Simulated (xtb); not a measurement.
# Property calculation, with input and output: Si$_{2}$NH$_{4}$SCl

The run: property calculation of Si$_{2}$NH$_{4}$SCl, SMILES N[Si]1(Cl)[SiH2]S1. Method and program: GFN2-xTB, GBSA solvent thf (xtb 6.7.1).

The geometry was optimised with GFN2-xTB.

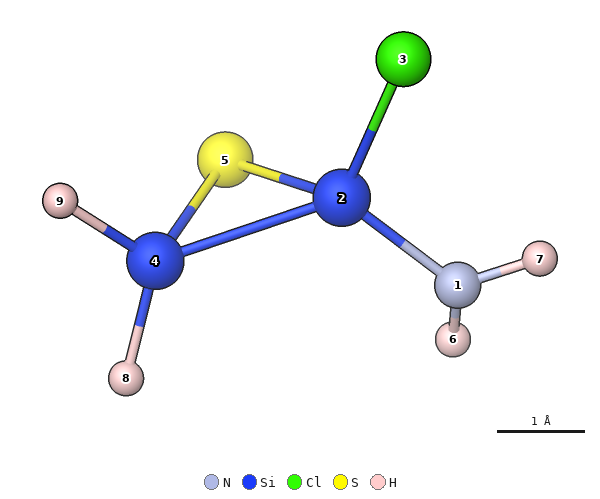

**Figure 1.** The input geometry (ball-and-stick view, seen at a tilt; atoms are numbered from 1 in the order of the input). Bond lengths as drawn: Cl–Si 2.02 Å, H–N 1.01 Å, H–Si 1.46 Å, N–Si 1.72 Å, Si–Si 2.27 Å and S–Si 2.20 to 2.22 Å.

The input (in.coord)
```
$coord angs
     0.7890900     1.3017500     1.0047700  N
     0.4047400    -0.2784400     0.4564500  Si
     1.5321700    -1.5778700     1.5058100  Cl
    -0.6347600    -0.6839500    -1.5170600  Si
    -1.7733000    -0.7138300     0.3684100  S
     0.1163200     2.0437000     0.9052500  H
     1.3786200     1.4429400     1.8091100  H
    -1.0830000     0.4023700    -2.3756400  H
    -0.6412800    -1.9829700    -2.1741000  H
$end
```

Machine: 1 thread of Intel Xeon @ 2.50GHz (Skylake/Cascade Lake), 128 GiB of memory available, shared host.

Command:
```bash
xtb in.coord --gbsa thf --pop -c 0 --gfn 2 --ceh > run.log
```

The program's output
```
* xtb version 6.7.1
   ID    Z sym.   atoms
    1    7 N      1
    2   14 Si     2, 4
    3   17 Cl     3
    4   16 S      5
    5    1 H      6-9

           -------------------------------------------------
          |                Calculation Setup                |
           -------------------------------------------------

          program call               : xtb in.coord --gbsa thf --pop -c 0 --gfn 2 --ceh
          coordinate file            : in.coord
          omp threads                :                     1

------------------------------------
 Calculation of CEH charges
 CEH charges written to ceh.charges
------------------------------------

           -------------------------------------------------
          |                 G F N 2 - x T B                 |
           -------------------------------------------------

      * Hamiltonian:
        H0-scaling (s, p, d)           1.850000    2.230000    2.230000
        zeta-weighting                 0.500000
      * Dispersion:
        s8                             2.700000
        a1                             0.520000
        a2                             5.000000
        s9                             5.000000
      * Repulsion:
        kExp                           1.500000    1.000000
        rExp                           1.000000
      * Coulomb:
        alpha                          2.000000
        third order                    shell-resolved
        anisotropic                    true
        a3                             3.000000
        a5                             4.000000
        cn-shift                       1.200000
        cn-exp                         4.000000
        max-rad                        5.000000

      * Solvation model:               GBSA
        Solvent                        thf
        Parameter file                 internal GFN2-xTB/GBSA
        Dielectric constant                7.6000E+00
        Reference state                gsolv [1 M gas/solution]
        Free energy shift                  3.3994E-03 Eh       2.1331E+00 kcal/mol
        Temperature                        2.9815E+02 K
        Density                            8.8300E-01 kg/L
        Solvent mass                       7.2106E+01 g/mol
        Interaction kernel             Still
        Born radius scaling (c1)           1.5128E+00
        Born radii integrator          GBOBC
        Born offset                        6.0704E-04 a0       1.1471E-03 AA
        H-bond correction              true
        Ion screening                  false
        Surface tension                    1.0000E-05 Eh       1.5569E+01 dyn/cm
        Grid points                               230 per atom

          ...................................................
          :                      SETUP                      :
          :.................................................:
          :  # basis functions                  48          :
          :  # atomic orbitals                  44          :
          :  # shells                           18          :
          :  # electrons                        30          :
          :  max. iterations                   250          :
          :  Hamiltonian                  GFN2-xTB          :
          :  restarted?                      false          :
          :  GBSA solvation                   true          :
          :  PC potential                    false          :
          :  electronic temp.          300.0000000     K    :
          :  accuracy                    1.0000000          :
          :  -> integral cutoff          0.2500000E+02      :
          :  -> integral neglect         0.1000000E-07      :
          :  -> SCF convergence          0.1000000E-05 Eh   :
          :  -> wf. convergence          0.1000000E-03 e    :
          :  Broyden damping             0.4000000          :
          :  net charge                          0          :
          :  unpaired electrons                  0          :
          ...................................................

 iter      E             dE          RMSdq      gap      omega  full diag
   1    -16.2698661 -0.162699E+02  0.110E+01    3.49       0.0  T
   2    -16.3805418 -0.110676E+00  0.354E+00    2.90       1.0  T
   3    -16.3841740 -0.363220E-02  0.280E+00    3.27       1.0  T
   4    -16.3900476 -0.587357E-02  0.902E-01    3.16       1.0  T
   5    -16.3904752 -0.427613E-03  0.589E-01    3.21       1.0  T
   6    -16.3897940  0.681199E-03  0.418E-01    3.22       1.0  T
   7    -16.3905220 -0.728014E-03  0.294E-01    3.20       1.0  T
   8    -16.3906626 -0.140618E-03  0.131E-01    3.22       1.0  T
   9    -16.3906544  0.823739E-05  0.119E-01    3.21       1.0  T
  10    -16.3906821 -0.277180E-04  0.486E-02    3.22       1.0  T
  11    -16.3906873 -0.520062E-05  0.329E-02    3.22       1.0  T
  12    -16.3906874 -0.870018E-07  0.351E-02    3.22       1.0  T
  13    -16.3906908 -0.336177E-05  0.122E-02    3.22       2.7  T
  14    -16.3906908 -0.559636E-08  0.778E-03    3.22       4.3  T
  15    -16.3906909 -0.144442E-06  0.270E-03    3.22      12.3  T
  16    -16.3906909 -0.765372E-08  0.897E-04    3.22      37.2  T
  17    -16.3906909 -0.146265E-08  0.313E-04    3.22     106.6  T

   *** convergence criteria satisfied after 17 iterations ***

         #    Occupation            Energy/Eh            Energy/eV
      -------------------------------------------------------------
         1        2.0000           -1.0701436             -29.1201
       ...           ...                  ...                  ...
         9        2.0000           -0.4537882             -12.3482
        10        2.0000           -0.4522966             -12.3076
        11        2.0000           -0.4397444             -11.9661
        12        2.0000           -0.4215670             -11.4714
        13        2.0000           -0.3982317             -10.8364
        14        2.0000           -0.3668755              -9.9832
        15        2.0000           -0.3586036              -9.7581 (HOMO)
        16                         -0.2401580              -6.5350 (LUMO)
        17                         -0.2122826              -5.7765
        18                         -0.1997783              -5.4362
        19                         -0.1819012              -4.9498
        20                         -0.1619845              -4.4078
       ...                                ...                  ...
        44                          1.0690582              29.0906
      -------------------------------------------------------------
                  HL-Gap            0.1184456 Eh            3.2231 eV
             Fermi-level           -0.2993808 Eh           -8.1466 eV

 SCC (total)                   0 d,  0 h,  0 min,  0.030 sec
 SCC setup                      ...        0 min,  0.000 sec (  1.339%)
 Dispersion                     ...        0 min,  0.000 sec (  0.207%)
 classical contributions        ...        0 min,  0.000 sec (  0.072%)
 integral evaluation            ...        0 min,  0.004 sec ( 13.823%)
 iterations                     ...        0 min,  0.017 sec ( 57.056%)
 molecular gradient             ...        0 min,  0.008 sec ( 26.719%)
 printout                       ...        0 min,  0.000 sec (  0.702%)

         :::::::::::::::::::::::::::::::::::::::::::::::::::::
         ::                     SUMMARY                     ::
         :::::::::::::::::::::::::::::::::::::::::::::::::::::
         :: total energy             -16.288345457740 Eh    ::
         :: total w/o Gsasa/hb       -16.278869143656 Eh    ::
         :: gradient norm              0.015663663230 Eh/a0 ::
         :: HOMO-LUMO gap              3.223069435236 eV    ::
         ::.................................................::
         :: SCC energy               -16.390678640819 Eh    ::
         :: -> isotropic ES            0.062219355582 Eh    ::
         :: -> anisotropic ES         -0.005855763128 Eh    ::
         :: -> anisotropic XC          0.000196453156 Eh    ::
         :: -> dispersion             -0.008034665277 Eh    ::
         :: -> Gsolv                  -0.017587267063 Eh    ::
         ::    -> Gelec               -0.008110952979 Eh    ::
         ::    -> Gsasa               -0.008596692715 Eh    ::
         ::    -> Ghb                 -0.004278986426 Eh    ::
         ::    -> Gshift               0.003399365057 Eh    ::
         :: repulsion energy           0.102333183080 Eh    ::
         :: add. restraining           0.000000000000 Eh    ::
         :: total charge               0.000000000000 e     ::
         :::::::::::::::::::::::::::::::::::::::::::::::::::::

           -------------------------------------------------
          |                Property Printout                |
           -------------------------------------------------

    * Orbital Energies and Occupations

         #    Occupation            Energy/Eh            Energy/eV
      -------------------------------------------------------------
         1        2.0000           -1.0701436             -29.1201
       ...           ...                  ...                  ...
         3        2.0000           -0.6667917             -18.1443
         4        2.0000           -0.6612629             -17.9939
         5        2.0000           -0.5799858             -15.7822
         6        2.0000           -0.5245468             -14.2736
         7        2.0000           -0.4836370             -13.1604
         8        2.0000           -0.4555142             -12.3952
         9        2.0000           -0.4537882             -12.3482
        10        2.0000           -0.4522966             -12.3076
        11        2.0000           -0.4397444             -11.9661
        12        2.0000           -0.4215670             -11.4714
        13        2.0000           -0.3982317             -10.8364
        14        2.0000           -0.3668755              -9.9832
        15        2.0000           -0.3586036              -9.7581 (HOMO)
        16                         -0.2401580              -6.5350 (LUMO)
        17                         -0.2122826              -5.7765
        18                         -0.1997783              -5.4362
        19                         -0.1819012              -4.9498
        20                         -0.1619845              -4.4078
        21                         -0.1367503              -3.7212
        22                         -0.1169481              -3.1823
        23                         -0.0917689              -2.4972
        24                         -0.0522095              -1.4207
        25                         -0.0191388              -0.5208
        26                         -0.0114265              -0.3109
       ...                                ...                  ...
        44                          1.0690582              29.0906
      -------------------------------------------------------------
                  HL-Gap            0.1184456 Eh            3.2231 eV
             Fermi-level           -0.2993808 Eh           -8.1466 eV

     #   Z          covCN         q      C6AA      α(0)
     1   7 N        2.541    -0.397    30.308     8.176
     2  14 Si       3.445     0.488   103.634    19.854
     3  17 Cl       0.805    -0.278   107.893    15.890
     4  14 Si       3.664     0.422    99.354    19.104
     5  16 S        1.734    -0.582   167.668    21.796
     6   1 H        0.861     0.228     0.976     1.547
     7   1 H        0.861     0.230     0.963     1.537
     8   1 H        0.920    -0.055     4.217     3.212
     9   1 H        0.920    -0.056     4.238     3.220

 Mol. C6AA /au·bohr⁶  :       2995.788766
 Mol. C8AA /au·bohr⁸  :     139040.086979
 Mol. α(0) /au        :         94.335276

Wiberg/Mayer (AO) data.
largest (>0.10) Wiberg bond orders for each atom

 ---------------------------------------------------------------------------
     #   Z sym  total        # sym  WBO       # sym  WBO       # sym  WBO
 ---------------------------------------------------------------------------
     1   7 N    3.268 --     2 Si   1.246     6 H    0.930     7 H    0.922
     2  14 Si   4.003 --     1 N    1.246     3 Cl   0.990     5 S    0.836
                             4 Si   0.826
     3  17 Cl   1.155 --     2 Si   0.990
     4  14 Si   3.697 --     5 S    1.022     8 H    0.872     9 H    0.869
                             2 Si   0.826
     5  16 S    2.047 --     4 Si   1.022     2 Si   0.836
     6   1 H    0.948 --     1 N    0.930
     7   1 H    0.946 --     1 N    0.922
     8   1 H    0.997 --     4 Si   0.872
     9   1 H    0.996 --     4 Si   0.869
 ---------------------------------------------------------------------------

Topologies differ in total number of bonds
Writing topology from bond orders to xtbtopo.mol

molecular dipole:
                 x           y           z       tot (Debye)
 q only:        1.254       1.511      -1.083
   full:        1.338       1.066      -0.770       4.767
molecular quadrupole (traceless):
                xx          xy          yy          xz          yz          zz
 q only:       -7.785       0.644       2.412       1.611       8.058       5.373
  q+dip:      -11.724      -1.071       4.857       4.593       7.831       6.867
   full:      -10.189      -1.382       3.693       4.504       7.200       6.496

           -------------------------------------------------
          | TOTAL ENERGY              -16.288345457740 Eh   |
          | GRADIENT NORM               0.015663663230 Eh/α |
          | HOMO-LUMO GAP               3.223069435236 eV   |
           -------------------------------------------------

------------------------------------------------------------------------
------------------------------------------------------------------------
 total:
 *  cpu-time:     0 d,  0 h,  0 min,  0.063 sec
 * ratio c/w:     1.000 speedup
 SCF:
 *  cpu-time:     0 d,  0 h,  0 min,  0.031 sec
 * ratio c/w:     1.000 speedup
```

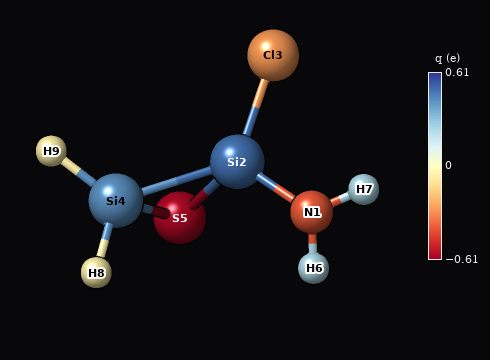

**Figure 2.** Mulliken charges, as the colour of each atom (ball-and-stick view, seen at a tilt; atoms are numbered from 1 in the order of the input). By element: N −0.40, Si +0.42 to +0.49, Cl −0.28, S −0.58 and H −0.06 to +0.23 e.

Summary

- outcome: converged
- electrons treated: 30
- total energy: −16.288345 hartree
- dispersion energy: −0.008035 hartree
- solvation energy: −0.017587 hartree
- basis functions: 48
- HOMO: −9.76 eV
- LUMO: −6.54 eV
- dipole moment: 4.77 D
- peak memory: 0.07 GiB
